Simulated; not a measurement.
# Where Y sits on Ni(111)

Y atoms on one face of a Ni(111) slab of four planes, one for every four atoms of the outermost plane. The atoms were relaxed with PBE. Deeper planes are drawn paler.

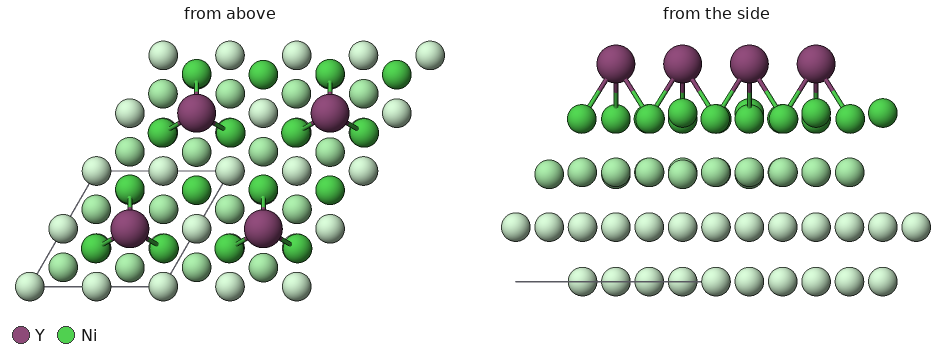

Each Y sits in a hollow between three atoms, 1.99 Å above the outermost plane of Ni, with Y–Ni distances of 2.52 Å. No atom of the second plane lies below it, which makes it the fcc hollow. Whether another site would be lower in energy isn't told by this run.

Measured cost: 15 min on 4 threads of Arm Neoverse V1, shared host (relaxation of atoms and DOS, PBE, spin-polarised, YNi16, 17 atoms, k-mesh 6×6×1, cutoff 420 eV).
